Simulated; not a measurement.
# SrGe3Ir: a trial structure relaxed, part 2 of 3

Aim: relax SrGe3Ir from this start, tetragonal perovskite type (P4mm, No. 99), and see where it ends.

DFT PBE, scalar-relativistic, plane waves, PAW. The steps go on from the part before.

## 3. Rough relaxation on the coarse mesh

Contents of input.yaml:

```yaml
crystal:
  lattice:
    - [4.5298591919, 0.0, 0.0]
    - [0.0, 4.5298591919, 0.0]
    - [0.0, 0.0, 4.5866243447]
  atoms:
    - { symbol: Sr, position: [0.5, 0.5, 0.515] }
    - { symbol: Ge, position: [0.5, 0.5, 0.975] }
    - { symbol: Ge, position: [0.0, 0.5, 0.485] }
    - { symbol: Ge, position: [0.5, 0.0, 0.485] }
    - { symbol: Ir, position: [0.0, 0.0, 0.0] }
basis:
  ecutwfc: 420
kpoints:
  mp_grid: { grid: [4, 4, 4] }
hamiltonian:
  xc: pbe
scf:
  occupations: { method: gaussian, width: 0.1 }
  lower_state_search: "off"
output:
  forces: true
  stress: true
  eigenvalues: true
relax:
  adjacent_minimum: "off"
  f_tol: 0.04
  max_steps: 70
  cell: { stress_tol: 0.4 }
```

Launch:

```console
$ dft run input.yaml --threads 1 --pin off --max-ram 2560MiB --backend cpu --events-out ev --progress --plain --runs-dir out
```

What it wrote:

```text
Warning: RAYON_NUM_THREADS=1 ignored (pool sized by the plan → 1); use --threads N
Engine: dft, aarch64-unknown-linux-gnu
Pseudopotentials: kind: paw
Pseudopotential: Sr, paw, valence charge 10, recommended cutoff 420 eV (normal), Sr.paw
Pseudopotential: Ge, paw, valence charge 14, recommended cutoff 420 eV (normal), Ge.paw
Pseudopotential: Ir, paw, valence charge 17, recommended cutoff 420 eV (normal), Ir.paw
Functional definition: PBE
  parameter kappa = 0.804
  parameter beta = 0.06672455060314922
  exchange = pbe_x(kappa = kappa, mu = beta*pi^2/3)
  correlation = pbe_c(beta = beta)
Crystal: 5 atoms, lattice volume = 94.116 Å³
Basis set: ecut = 420 eV, 1847 PW (Γ), exchange–correlation on 64×64×64 points (8 copies of the dense FFT grid, shifted against one another)
Bands: 42, of which v1, the nominal top of the filled ones, is band 35 counted from 1 (34 counted from 0)
Symmetry: 8 space group operations
Space group: P4mm (ITA 99), of the structure as read, at distance tolerance 4.5e-5 Å
k-points: 18 of 64 (time reversal used)
Non-local potential: Sr, projectors of the file, l = 0: 3, l = 1: 2, l = 2: 2
Non-local potential: Ge, projectors of the file, l = 0: 2, l = 1: 2, l = 2: 3, l = 3: 1
Non-local potential: Ir, projectors of the file, l = 0: 3, l = 1: 2, l = 2: 2, l = 3: 1
PAW form: soft (Blöchl's): semilocal exchange-correlation on the pseudo side does not see the compensation charge
PAW one-centre angular grid: Sr, 110 points (default); XC on 64 Gauss nodes
PAW one-centre angular grid: Ge, 590 points (default); XC on 64 Gauss nodes
PAW one-centre angular grid: Ir, 590 points (default); XC on 64 Gauss nodes
Initial density: superposition of atomic densities (neutral atoms: chi_scale 0, normalization atom), corrected by the library's trained network
Initial wavefunctions: pseudopotential atomic-orbital guess
Functional: x = pbe(κ = 0.804, μ = 0.2195149727645171), c = pbe(β = 0.06672455060314922)
SCF iter   1: F=—  HF=-28350.319354 eV  |F-HF|=—  |Δ(HF+E_count)|=         —  Δρ=1.60e-2  dr2=5.20e-1  ethr=1.77e-3  ⟨swp⟩=7.4  Hψ=3351  notcnv=0
preconditioner: auto → Kerker (q_TF=auto, 2.591 Å⁻¹)  [metal: Δε(μ)=0.085 eV  Ē_g=18.494 eV  σ=0.100 eV  W_gap=0.44  n_scr=26 (ndim 8)  ℏωp=29.4 eV  f_vac=0.000  D(μ)=2.10/eV (n_scr^D=18)]
SCF iter   2: F=—  HF=-28350.281260 eV  |F-HF|=—  |Δ(HF+E_count)|=   3.81e-2  Δρ=7.85e-3  dr2=1.26e-1  ethr=7.54e-4  ⟨swp⟩=1.1  Hψ=902  notcnv=0
preconditioner: auto → Resta (q_TF=auto, 2.591 Å⁻¹)  ε∞=3.5  [insulator: Δε(μ)=0.136 eV  Ē_g=18.519 eV  σ=0.100 eV  W_gap=0.54  n_scr=26 (ndim 8)  ℏωp=29.4 eV  f_vac=0.000  D(μ)=2.66/eV (n_scr^D=18)  ε∞_Penn≈3.5]
SCF iter   3: F=—  HF=-28350.266349 eV  |F-HF|=—  |Δ(HF+E_count)|=   1.49e-2  Δρ=1.24e-3  dr2=3.67e-3  ethr=1.83e-4  ⟨swp⟩=1.6  Hψ=751  notcnv=0
SCF iter   4: F=—  HF=-28350.266117 eV  |F-HF|=—  |Δ(HF+E_count)|=   2.33e-4  Δρ=3.03e-4  dr2=7.49e-5  ethr=5.32e-6  ⟨swp⟩=2.7  Hψ=1232  notcnv=0
SCF iter   5: F=—  HF=-28350.266067 eV  |F-HF|=—  |Δ(HF+E_count)|=   5.00e-5  Δρ=1.29e-4  dr2=9.56e-6  ethr=1.09e-7  ⟨swp⟩=2.0  Hψ=1254  notcnv=0
SCF iter   6: F=—  HF=-28350.266098 eV  |F-HF|=—  |Δ(HF+E_count)|=   3.16e-5  Δρ=3.50e-5  dr2=1.09e-6  ethr=1.39e-8  ⟨swp⟩=2.0  Hψ=1230  notcnv=0
SCF iter   7: F=-28350.266098 eV  HF=-28350.266098 eV  |F-HF|=1.54e-8  |Δ(HF+E_count)|=   1.99e-7  Δρ=8.55e-6  dr2=7.47e-8  ethr=1.45e-10  ⟨swp⟩=8.4  Hψ=3892  notcnv=0
SCF 1 converged in 7 iterations: F = -28350.266098 eV  dr2 = 7.47e-8
relax step   1: F+E_penalty+E_count = -28350.26609846 eV  Δ(F+E_penalty+E_count) = +0.000e0 eV  max|allowed force component| = 7.744e0 eV/Å  Δτ_max = 0.0000 Å  P = +31.778 GPa  Ω = 94.116 Å³  (7 SCF iters, dr2 threshold 1.00e-7 eV, accepted)
[... from here on, the SCF cycles and remarks between the steps are left out ...]
relax step   2: F+E_penalty+E_count = -28352.81675310 eV  Δ(F+E_penalty+E_count) = -2.551e0 eV  max|allowed force component| = 1.628e0 eV/Å  Δτ_max = 0.1483 Å  P = +14.968 GPa  Ω = 107.660 Å³  energy of the carried Pulay correction = -2.948e-3 eV  (8 SCF iters, dr2 threshold 5.00e-7 eV, accepted)
relax step   3: F+E_penalty+E_count = -28354.45739289 eV  Δ(F+E_penalty+E_count) = -1.641e0 eV  max|allowed force component| = 2.650e0 eV/Å  Δτ_max = 0.1608 Å  P = +6.317 GPa  Ω = 122.179 Å³  energy of the carried Pulay correction = -5.701e-3 eV  (8 SCF iters, dr2 threshold 5.00e-7 eV, accepted)
relax step   4: F+E_penalty+E_count = -28356.61496135 eV  Δ(F+E_penalty+E_count) = -2.158e0 eV  max|allowed force component| = 2.919e0 eV/Å  Δτ_max = 0.1946 Å  P = +2.013 GPa  Ω = 132.453 Å³  energy of the carried Pulay correction = -7.440e-3 eV  (8 SCF iters, dr2 threshold 5.00e-7 eV, accepted)
relax step   5: F+E_penalty+E_count = -28358.86936969 eV  Δ(F+E_penalty+E_count) = -2.254e0 eV  max|allowed force component| = 2.572e0 eV/Å  Δτ_max = 0.1977 Å  P = -3.258 GPa  Ω = 143.400 Å³  energy of the carried Pulay correction = -9.132e-3 eV  (8 SCF iters, dr2 threshold 5.00e-7 eV, accepted)
relax step   6: F+E_penalty+E_count = -28360.58044161 eV  Δ(F+E_penalty+E_count) = -1.711e0 eV  max|allowed force component| = 1.532e0 eV/Å  Δτ_max = 0.1948 Å  P = -5.889 GPa  Ω = 147.754 Å³  energy of the carried Pulay correction = -9.764e-3 eV  (8 SCF iters, dr2 threshold 5.00e-7 eV, accepted)
relax step   7: F+E_penalty+E_count = -28361.98062035 eV  Δ(F+E_penalty+E_count) = -1.400e0 eV  max|allowed force component| = 8.550e-1 eV/Å  Δτ_max = 0.1072 Å  P = -5.113 GPa  Ω = 143.569 Å³  energy of the carried Pulay correction = -9.157e-3 eV  (7 SCF iters, dr2 threshold 5.00e-7 eV, accepted)
relax step   8: F+E_penalty+E_count = -28362.51070316 eV  Δ(F+E_penalty+E_count) = -5.301e-1 eV  max|allowed force component| = 2.730e-1 eV/Å  Δτ_max = 0.1068 Å  P = -0.521 GPa  Ω = 135.493 Å³  energy of the carried Pulay correction = -7.926e-3 eV  (7 SCF iters, dr2 threshold 5.00e-7 eV, accepted)
relax step   9: F+E_penalty+E_count = -28362.37963030 eV  Δ(F+E_penalty+E_count) = +1.311e-1 eV  max|allowed force component| = 1.078e0 eV/Å  Δτ_max = 0.0611 Å  P = +4.274 GPa  Ω = 128.085 Å³  energy of the carried Pulay correction = -6.720e-3 eV  (7 SCF iters, dr2 threshold 5.00e-7 eV, rejected (line search))
relax step  10: F+E_penalty+E_count = -28362.55730231 eV  Δ(F+E_penalty+E_count) = -4.660e-2 eV  max|allowed force component| = 1.775e-1 eV/Å  Δτ_max = 0.0948 Å  P = +0.307 GPa  Ω = 132.114 Å³  energy of the carried Pulay correction = -7.385e-3 eV  (10 SCF iters, accepted)
relax step  11: F+E_penalty+E_count = -28362.64298545 eV  Δ(F+E_penalty+E_count) = -8.568e-2 eV  max|allowed force component| = 3.593e-1 eV/Å  Δτ_max = 0.0986 Å  P = -0.101 GPa  Ω = 129.432 Å³  energy of the carried Pulay correction = -6.945e-3 eV  (8 SCF iters, dr2 threshold 5.00e-7 eV, accepted)
relax step  12: F+E_penalty+E_count = -28362.65406379 eV  Δ(F+E_penalty+E_count) = -1.108e-2 eV  max|allowed force component| = 8.674e-1 eV/Å  Δτ_max = 0.1488 Å  P = -0.666 GPa  Ω = 124.799 Å³  energy of the carried Pulay correction = -6.160e-3 eV  (7 SCF iters, dr2 threshold 5.00e-7 eV, accepted)
relax step  13: F+E_penalty+E_count = -28362.75205521 eV  Δ(F+E_penalty+E_count) = -9.799e-2 eV  max|allowed force component| = 4.303e-1 eV/Å  Δτ_max = 0.0487 Å  P = -1.079 GPa  Ω = 124.298 Å³  energy of the carried Pulay correction = -6.073e-3 eV  (7 SCF iters, dr2 threshold 5.00e-7 eV, accepted)
relax step  14: F+E_penalty+E_count = -28362.80956398 eV  Δ(F+E_penalty+E_count) = -5.751e-2 eV  max|allowed force component| = 1.059e-1 eV/Å  Δτ_max = 0.0581 Å  P = -0.396 GPa  Ω = 122.347 Å³  energy of the carried Pulay correction = -5.731e-3 eV  (7 SCF iters, dr2 threshold 5.00e-7 eV, accepted)
relax step  15: F+E_penalty+E_count = -28362.81598636 eV  Δ(F+E_penalty+E_count) = -6.422e-3 eV  max|allowed force component| = 1.279e-1 eV/Å  Δτ_max = 0.0291 Å  P = -0.149 GPa  Ω = 120.258 Å³  energy of the carried Pulay correction = -5.358e-3 eV  (7 SCF iters, dr2 threshold 5.00e-7 eV, accepted)
relax step  16: F+E_penalty+E_count = -28362.81785297 eV  Δ(F+E_penalty+E_count) = -1.867e-3 eV  max|allowed force component| = 3.560e-2 eV/Å  Δτ_max = 0.0076 Å  P = +0.068 GPa  Ω = 119.904 Å³  energy of the carried Pulay correction = -5.294e-3 eV  (5 SCF iters, dr2 threshold 5.00e-7 eV, accepted)
relax step  17: F+E_penalty+E_count = -28363.36881419 eV  Δ(F+E_penalty+E_count) = -5.510e-1 eV  max|allowed force component| = 7.692e-2 eV/Å  Δτ_max = 0.0000 Å  P = +5.400 GPa  Ω = 119.904 Å³  stress off target by 1.39e1 GPa  SCF on the basis re-selected at this cell (its energy is not comparable with the rows above)  (10 SCF iters)
relax step  18: F+E_penalty+E_count = -28363.71190744 eV  Δ(F+E_penalty+E_count) = -3.431e-1 eV  max|allowed force component| = 2.420e-1 eV/Å  Δτ_max = 0.0418 Å  P = +3.491 GPa  Ω = 122.075 Å³  energy of the carried Pulay correction = -3.658e-4 eV  (6 SCF iters, dr2 threshold 5.00e-7 eV, accepted)
relax step  19: F+E_penalty+E_count = -28363.95931391 eV  Δ(F+E_penalty+E_count) = -2.474e-1 eV  max|allowed force component| = 2.165e-1 eV/Å  Δτ_max = 0.0449 Å  P = +3.729 GPa  Ω = 119.780 Å³  energy of the carried Pulay correction = +1.037e-4 eV  (6 SCF iters, dr2 threshold 5.00e-7 eV, accepted)
relax step  20: F+E_penalty+E_count = -28364.16217022 eV  Δ(F+E_penalty+E_count) = -2.029e-1 eV  max|allowed force component| = 1.781e-1 eV/Å  Δτ_max = 0.0480 Å  P = +2.115 GPa  Ω = 124.803 Å³  energy of the carried Pulay correction = -9.281e-4 eV  (7 SCF iters, dr2 threshold 5.00e-7 eV, accepted)
relax step  21: F+E_penalty+E_count = -28364.26898653 eV  Δ(F+E_penalty+E_count) = -1.068e-1 eV  max|allowed force component| = 2.120e-1 eV/Å  Δτ_max = 0.0366 Å  P = +0.558 GPa  Ω = 126.237 Å³  energy of the carried Pulay correction = -1.296e-3 eV  (7 SCF iters, dr2 threshold 5.00e-7 eV, accepted)
relax step  22: F+E_penalty+E_count = -28364.30175894 eV  Δ(F+E_penalty+E_count) = -3.277e-2 eV  max|allowed force component| = 3.088e-1 eV/Å  Δτ_max = 0.0314 Å  P = -0.070 GPa  Ω = 124.534 Å³  energy of the carried Pulay correction = -7.733e-4 eV  (7 SCF iters, dr2 threshold 5.00e-7 eV, accepted)
relax step  23: F+E_penalty+E_count = -28364.30755515 eV  Δ(F+E_penalty+E_count) = -5.796e-3 eV  max|allowed force component| = 1.025e-1 eV/Å  Δτ_max = 0.0217 Å  P = -0.009 GPa  Ω = 125.241 Å³  energy of the carried Pulay correction = -9.669e-4 eV  (6 SCF iters, dr2 threshold 5.00e-7 eV, accepted)
relax step  24: F+E_penalty+E_count = -28364.30871726 eV  Δ(F+E_penalty+E_count) = -1.162e-3 eV  max|allowed force component| = 9.704e-3 eV/Å  Δτ_max = 0.0072 Å  P = -0.041 GPa  Ω = 124.781 Å³  energy of the carried Pulay correction = -8.414e-4 eV  (5 SCF iters, dr2 threshold 5.00e-7 eV, accepted)
relax step  25: F+E_penalty+E_count = -28364.35349738 eV  Δ(F+E_penalty+E_count) = -4.478e-2 eV  max|allowed force component| = 1.380e-2 eV/Å  Δτ_max = 0.0000 Å  P = +0.566 GPa  Ω = 124.781 Å³  stress off target by 1.67e0 GPa  SCF on the basis re-selected at this cell (its energy is not comparable with the rows above)  (10 SCF iters)
relax step  26: F+E_penalty+E_count = -28364.36857260 eV  Δ(F+E_penalty+E_count) = -1.508e-2 eV  max|allowed force component| = 8.360e-2 eV/Å  Δτ_max = 0.0095 Å  P = -0.228 GPa  Ω = 126.440 Å³  energy of the carried Pulay correction = -2.730e-4 eV  (6 SCF iters, dr2 threshold 5.00e-7 eV, accepted)
relax step  27: F+E_penalty+E_count = -28364.37908480 eV  Δ(F+E_penalty+E_count) = -1.051e-2 eV  max|allowed force component| = 1.365e-1 eV/Å  Δτ_max = 0.0201 Å  P = -0.098 GPa  Ω = 125.064 Å³  energy of the carried Pulay correction = -1.080e-5 eV  (6 SCF iters, dr2 threshold 4.37e-7 eV, accepted)
relax step  28: F+E_penalty+E_count = -28364.43019925 eV  Δ(F+E_penalty+E_count) = -5.111e-2 eV  max|allowed force component| = 1.822e-1 eV/Å  Δτ_max = 0.0640 Å  P = +0.135 GPa  Ω = 121.842 Å³  energy of the carried Pulay correction = +4.950e-4 eV  (8 SCF iters, dr2 threshold 5.00e-7 eV, accepted)
relax step  29: F+E_penalty+E_count = -28364.46891764 eV  Δ(F+E_penalty+E_count) = -3.872e-2 eV  max|allowed force component| = 2.610e-1 eV/Å  Δτ_max = 0.0699 Å  P = +0.580 GPa  Ω = 118.151 Å³  energy of the carried Pulay correction = +9.191e-4 eV  (7 SCF iters, dr2 threshold 5.00e-7 eV, accepted)
relax step  30: F+E_penalty+E_count = -28364.48906119 eV  Δ(F+E_penalty+E_count) = -2.014e-2 eV  max|allowed force component| = 1.238e-1 eV/Å  Δτ_max = 0.0257 Å  P = +0.486 GPa  Ω = 120.129 Å³  energy of the carried Pulay correction = +7.478e-4 eV  (6 SCF iters, dr2 threshold 5.00e-7 eV, accepted)
relax step  31: F+E_penalty+E_count = -28364.49060940 eV  Δ(F+E_penalty+E_count) = -1.548e-3 eV  max|allowed force component| = 7.434e-2 eV/Å  Δτ_max = 0.0107 Å  P = -0.296 GPa  Ω = 121.630 Å³  energy of the carried Pulay correction = +5.779e-4 eV  (5 SCF iters, dr2 threshold 5.00e-7 eV, accepted)
relax step  32: F+E_penalty+E_count = -28364.49156871 eV  Δ(F+E_penalty+E_count) = -9.593e-4 eV  max|allowed force component| = 2.828e-2 eV/Å  Δτ_max = 0.0039 Å  P = -0.037 GPa  Ω = 121.073 Å³  energy of the carried Pulay correction = +6.458e-4 eV  (5 SCF iters, dr2 threshold 3.45e-7 eV, accepted)
relax step  33: F+E_penalty+E_count = -28364.49590762 eV  Δ(F+E_penalty+E_count) = -4.339e-3 eV  max|allowed force component| = 2.888e-2 eV/Å  Δτ_max = 0.0000 Å  P = +0.078 GPa  Ω = 121.073 Å³  stress off target by 1.90e-1 GPa  SCF on the basis re-selected at this cell (its energy is not comparable with the rows above)  (8 SCF iters)
basis re-selected at this cell: Δ(F+E_penalty+E_count) = -4.339e-3 eV, ΔP = +0.115 GPa vs the last step (what re-selecting the basis moved, of the pressure what is left beyond the Pulay correction that the steps carried, after the strain that the cell walked since its last selection, with what the two solves' SCF thresholds leave and, on support functions, any second-order correction that the steps lacked; it is no measure of the basis error at this ecutwfc). The dense FFT grid was sized anew with the basis: this SCF ran on 27×27×54 points, the steps before it on 30×30×48, so part of this shift can come from that change (see relax.cell in the input reference). This SCF's stress stands 1.90e-1 GPa from its target on what of the cell is left free (relax.cell.stress_tol is 4.00e-1 GPa) and its largest allowed force component is 2.89e-2 eV/Å (relax.f_tol is 4.00e-2 eV/Å): within both
SCF converged after 8 iterations
Free energy (F): -28364.495908 eV
Harris-Foulkes:  -28364.495908 eV  (|F-HF|=3.64e-12)
Internal energy: -28364.487085 eV  (E = F + TS)
E sigma→0 (E₀):  -28364.491496 eV
Entropy (-TS):   -0.008823 eV (-1.765 meV/atom)
Fermi energy:    10.164327 eV
--- Per-component energies (eV) ---
  E_band       = -787.190336
  E_kinetic    = 1201.484743
  E_local      = -13047.960387  (includes V_loc(G=0)·N_el)
  E_nonlocal   = 1527.166594
  E_hartree    = 5695.183167
  E_xc         = -667.266306
  E_vxc        = -654.833379  (∫ρ·V_xc dr)
  E_paw        = -17973.632513  (= ΣΔE_a)
  E_vpaw       = -1203.415629  (= ΣTr[D̂ρ^β])
  E_aug_tail   = 0.001106  (compensation charges beyond the density's cutoff)
  E_ewald      = -5099.463490
  E_smearing   = -0.008823  (= −TS)
  E_closure    = 0.000000  (closes the sum)
  Σ components = -28364.495908   (vs F -28364.495908, Δ=0.00e0)
--- Forces (eV/Å), atoms counted from 1 ---
  atom   1  Sr     0.00000000    -0.00000000     0.01133050
  atom   2  Ge     0.00000000    -0.00000000    -0.02888192
  atom   3  Ge     0.00000000    -0.00000000    -0.00427034
  atom   4  Ge    -0.00000000     0.00000000    -0.00427034
  atom   5  Ir    -0.00000000    -0.00000000     0.02610207
  max |Σ_I F_I| component: 9.96e-6 eV/Å
--- Stress (GPa, compression-positive) ---
        0.022780       0.000000       0.000000
        0.000000       0.022780       0.000000
        0.000000       0.000000       0.189837
  P = ⅓ Tr σ = 0.0785 GPa (0.785 kbar)
--- Band table (eV; the first three rows and the last of 18) ---
  k-point 0: bands = ["-81.5753", "-38.5132", "-38.5132", "-38.4842", "-25.8271", "-14.6501", "-14.5820", "-14.4731", "-14.4731", "-14.4648", "-14.4465", "-14.4038", "-14.4038", "-14.3687", "-14.3561", "-14.2497", "-14.2193", "-14.2193", "-14.1823", "-14.1779", "-7.8480", "-7.7873", "-7.7873", "-2.2695", "1.6619", "4.4972", "5.8211", "6.1625", "6.1625", "8.0258", "8.0325", "8.4908", "9.2105", "9.2105", "9.7710", "11.7043", "11.9483", "12.0565", "12.0565", "12.9528", "14.7742", "15.5360"]
[... 3 lines left out ...]
--- Relaxed structure (30 steps of the walk, 29 accepted, 3 SCFs on fresh bases) ---
  F+E_penalty+E_count = -28364.49590762 eV   max|allowed force component| = 2.888e-2 eV/Å   (the final SCF, on the basis selected at the relaxed cell)
  cell:  # Å, volume = 121.0735 Å³
    - [3.8997204199171556, 3.164620278826807e-33, -3.5865696493370483e-32]
    - [3.548210615654299e-33, 3.8997204199171556, 0.0]
    - [-3.6315141311735936e-32, 0.0, 7.961265421259836]
  atoms:
    - { symbol: Sr, position: [0.5, 0.5, 0.6539062991883084] }
    - { symbol: Ge, position: [0.5, 0.5, 1.031882041955681] }
    - { symbol: Ge, position: [-5.115312549095738e-33, 0.5, 0.3260646787836406] }
    - { symbol: Ge, position: [0.5, -2.464030935992571e-66, 0.3260646787836406] }
    - { symbol: Ir, position: [-7.424480796346655e-33, 5.271098971615262e-82, 0.12208230128872981] }
```

Wall time 4.9 min (1 thread of Arm Neoverse V1, shared host); peak memory 0.4 GiB.

The steps of the relaxation:

```csv
step,energy from step 1 (eV/cell),largest force component (eV/Å),pressure (GPa),volume (Å³)
1,0.0000,7.7436,31.78,94.12
2,-2.5507,1.6281,14.97,107.66
3,-4.1913,2.6503,6.32,122.18
4,-6.3489,2.9188,2.01,132.45
5,-8.6033,2.5723,-3.26,143.40
6,-10.3143,1.5319,-5.89,147.75
7,-11.7145,0.8550,-5.11,143.57
8,-12.2446,0.2730,-0.52,135.49
9,-12.1135,1.0785,4.27,128.09
10,-12.2912,0.1775,0.31,132.11
11,-12.3769,0.3593,-0.10,129.43
12,-12.3880,0.8674,-0.67,124.80
13,-12.4860,0.4303,-1.08,124.30
14,-12.5435,0.1059,-0.40,122.35
15,-12.5499,0.1279,-0.15,120.26
16,-12.5518,0.0356,0.07,119.90
17,-13.1027,0.0769,5.40,119.90
18,-13.4458,0.2420,3.49,122.08
19,-13.6932,0.2165,3.73,119.78
20,-13.8961,0.1781,2.12,124.80
21,-14.0029,0.2120,0.56,126.24
22,-14.0357,0.3088,-0.07,124.53
23,-14.0415,0.1025,-0.01,125.24
24,-14.0426,0.0097,-0.04,124.78
25,-14.0874,0.0138,0.57,124.78
26,-14.1025,0.0836,-0.23,126.44
27,-14.1130,0.1365,-0.10,125.06
28,-14.1641,0.1822,0.13,121.84
29,-14.2028,0.2610,0.58,118.15
30,-14.2230,0.1238,0.49,120.13
31,-14.2245,0.0743,-0.30,121.63
32,-14.2255,0.0283,-0.04,121.07
33,-14.2298,0.0289,0.08,121.07
```

Step 1 is the start. Steps 17, 25, 33 each repeat the geometry before them on a plane-wave basis chosen anew, so the energy can jump there without any move. Step 9 was tried and not accepted.

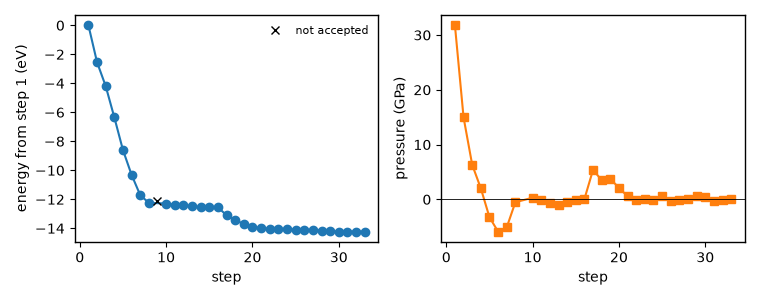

Energy and pressure along the relaxation.

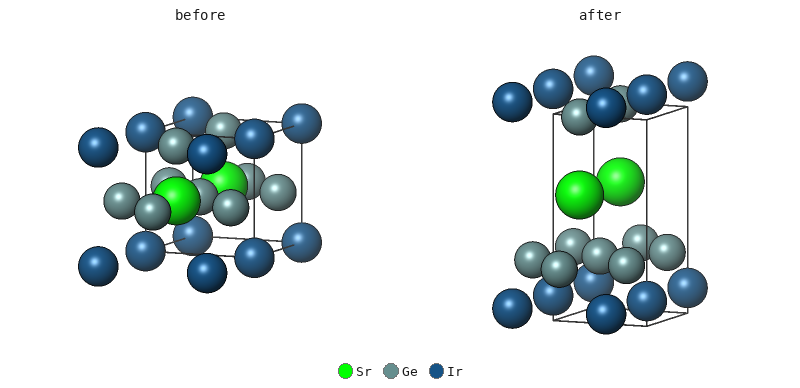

Before and after, at one scale.

|  | before | after | change |
| --- | --- | --- | --- |
| a (Å) | 4.530 | 3.900 | -13.9 % |
| b (Å) | 4.530 | 3.900 | -13.9 % |
| c (Å) | 4.587 | 7.961 | +73.6 % |
| volume (Å³/atom) | 18.82 | 24.21 | +28.6 % |
| shortest distance (Å) | 2.110 | 2.538 | +20.3 % |
| space group (0.01 Å) | P4mm | P4mm | same |

The run keeps the 8 symmetry operations of the start, so it could not have lowered the symmetry.

(Continued in part 3 of 3.)
